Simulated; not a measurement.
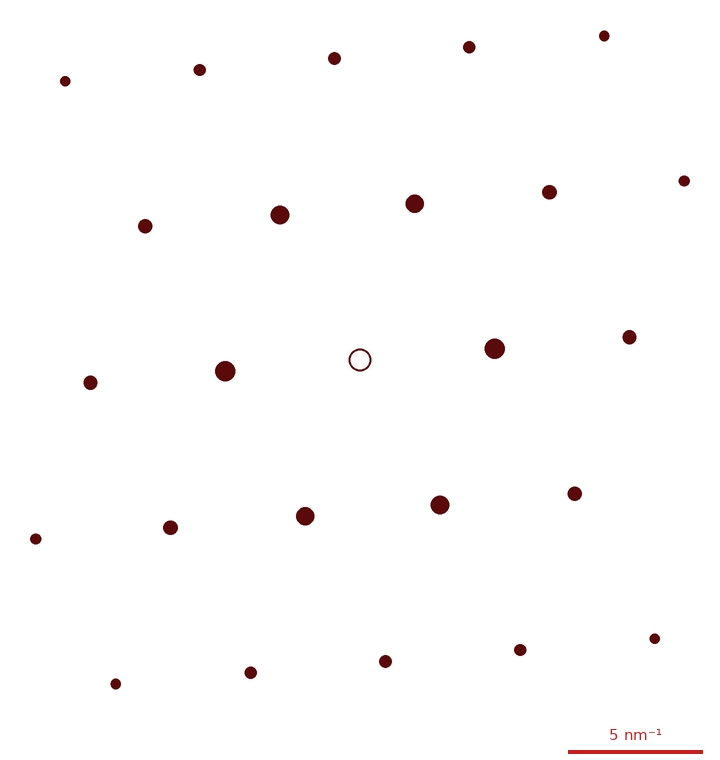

Computed electron diffraction pattern, 100 kV, single scattering only, B = 0.3 Å².

Phase: Er, space group Im-3m (No. 229), a = 3.944 Å. Structure: the input geometry of an electronic-structure calculation (not necessarily at equilibrium); the starting structure was generated, so it need not be a known form of this composition.

### Measure the pattern against the scale bar and name the zone.

The spots form a centred rectangular net whose two shortest vectors correspond to d = 1.97 Å and 1.61 Å, 65.9° apart. They index as 0 0 2 and 1 -2 1, so the zone axis is [210] (or an equivalent direction of <210>).

Timing: the PBE single point behind this took 22 s (wall time) on 2 threads (processor not recorded). The program was a development build.
